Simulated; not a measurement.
# Electrostatic potential of Ba/Nb(110)

A slab of Ba/Nb(110) between vacuum on both sides (PBE, 6 × 6 k-points in the plane). The curve is the electrostatic potential energy of an electron, averaged over planes parallel to the surface; zero is the Fermi level.

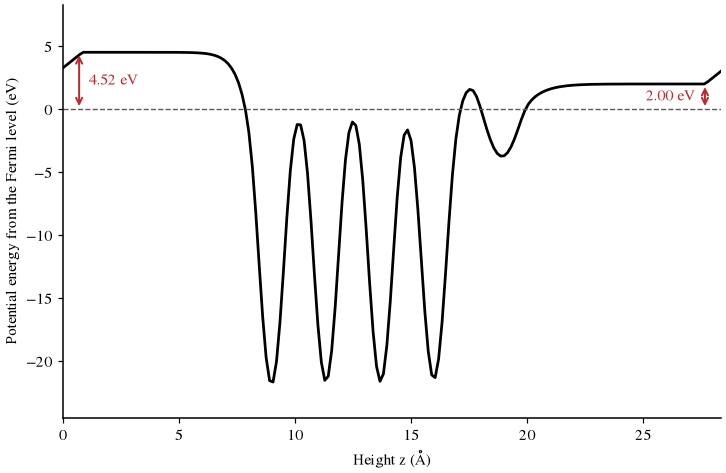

Away from the slab the potential is flat, and its height above the Fermi level is the work function: 2.00 eV on the upper face and 4.52 eV on the lower one. The difference of 2.52 eV is the step that the slab's dipole makes between its two sides. The kink at the cell's edge is the counter-step of the dipole correction. There is one Ba atom to 30.8 Å² of surface. Ba sits on the upper face alone, in hollows; whether it would rather sit elsewhere isn't told here. The lower face is bare. Near the atoms the curve depends on how their cores are smoothed; only its flat parts count here. With so few layers the work function can still change by about a tenth of an eV as the slab grows.

Values given without a source come from calculations.

Run time: 9.9 min on 4 threads of Arm Neoverse V2, shared host (relaxation of atoms and DOS, PBE, BaNb16, 17 atoms, k-mesh 6×6×1, cutoff 420 eV).
